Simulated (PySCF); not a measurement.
C3H8BClSi

```xyz
14

B     2.0915    1.1883   -0.0417
Si    1.3080   -0.5409    0.4219
C    -0.2675   -0.8126   -0.6778
C    -1.2392    0.2790   -0.4705
C    -2.2383    0.2744    0.4001
Cl   -2.5793   -1.0727    1.4229
H     3.0175    1.2814   -0.7509
H     1.6310    2.1898    0.3522
H     2.1192   -1.7457    0.1587
H     0.8472   -0.6935    1.8122
H    -0.7096   -1.7706   -0.4119
H     0.0345   -0.8537   -1.7236
H    -1.0963    1.1789   -1.0544
H    -2.9194    1.0975    0.5407
```

Geometry: GFN2-xTB.

Theory: PBE0/def2-SVPD, SCF density, gas phase in PySCF.

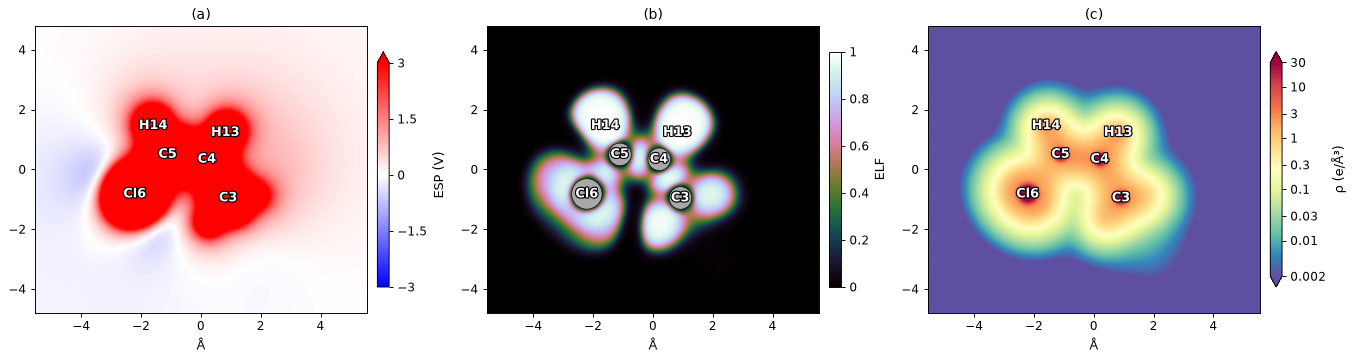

Figure 1. (a) molecular electrostatic potential; (b) ELF; (c) total electron density on the plane of atoms C4, C5 and H14. Grey discs cover the atomic cores in the ELF map.

> Interpret the plot.

The plane passes through C, Cl and H nuclei. C–C (1.33 Å): the density is about 2.3 e/Å³ at the midpoint; the ELF peaks at about 0.90 between the atoms; a short, multiple covalent bond. C–Cl (1.73 Å): the density is about 1.5 e/Å³ at the midpoint; the ELF peaks at about 0.90 between the atoms: a covalent bond. C–H (1.08 Å): the density is about 2 e/Å³ at the midpoint; the ELF climbs to about 1 towards the hydrogen, as it does in any bond to H; a covalent bond by its length. C–C (1.48 Å): ρ at the midpoint is about 1.8 e/Å³; the ELF peaks at about 0.95 between the atoms: a shared electron pair. The ELF also peaks beside Cl6, away from the bonds: lone-pair regions. In this plane, outside the dense part of the molecule, the potential is most negative (−0.6 V) near Cl6.

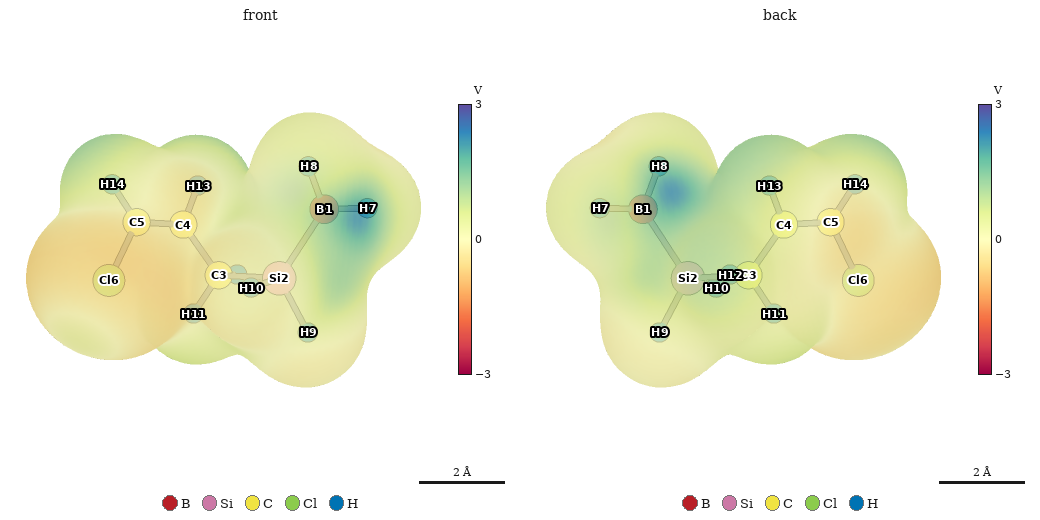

Figure 2. The electrostatic potential painted on the density surface at 0.002 e/bohr³, seen from the front and from behind; the colour scale runs from red (negative) to blue (positive).

> Describe the electrostatic potential map.

The most negative region (about −0.7 V) lies over Cl6, the most positive (about +2.2 V) over B1. Cl6 shows a σ-hole: about +0.3 V at the tip opposite its bond, against about −0.4 V on its flanks.

> How polar is the molecule by this calculation?

Its dipole moment is 1.91 D.

Timing: the TDDFT PBE0/def2-SVPD run behind this (14 atoms in its input) took 33 s of wall time on one thread of Intel Xeon at 2.6 GHz, with a peak memory of 0.78 GiB. The host was shared with other jobs, which can slow a run.
